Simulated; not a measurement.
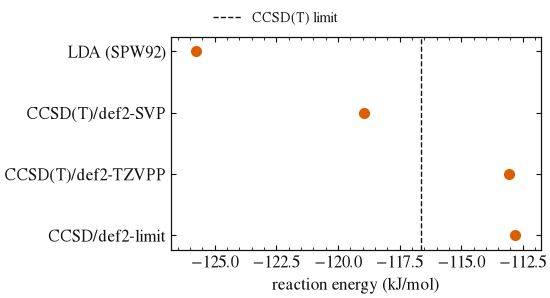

Electronic reaction energy of CH₃BrGe ([CH3][Ge][Br]) [singlet] + H₂S (S) → GeHSBr ([SH][Ge][Br]) [singlet] + CH₄ (C) (SMILES in brackets) at several levels (functionals in def2-TZVPP unless a basis is named), isolated molecules at PBE0-D4 triple-zeta geometries, minima by their frequencies, no zero-point or thermal terms. The line is frozen-core CCSD(T) at the basis limit (MP2 extrapolated from triple and quadruple zeta, plus CCSD(T) less MP2 in a smaller set). The distance of CCSD(T)/def2-SVP and CCSD(T)/def2-TZVPP to the limit includes basis error.

### Which level comes closest to the line (CCSD(T) limit), and which misses most?

Closest CCSD(T)/def2-SVP (−118.9 kJ/mol), against −116.6 kJ/mol; farthest LDA (SPW92) (−125.7 kJ/mol).

### What range do the values span, the line included?

From −125.7 kJ/mol (LDA (SPW92)) to −112.8 kJ/mol (CCSD/def2-limit).

Caveats: no scalar relativity up to krypton; outer-core shells are correlated without core-valence functions, which makes the correlated values less sure.
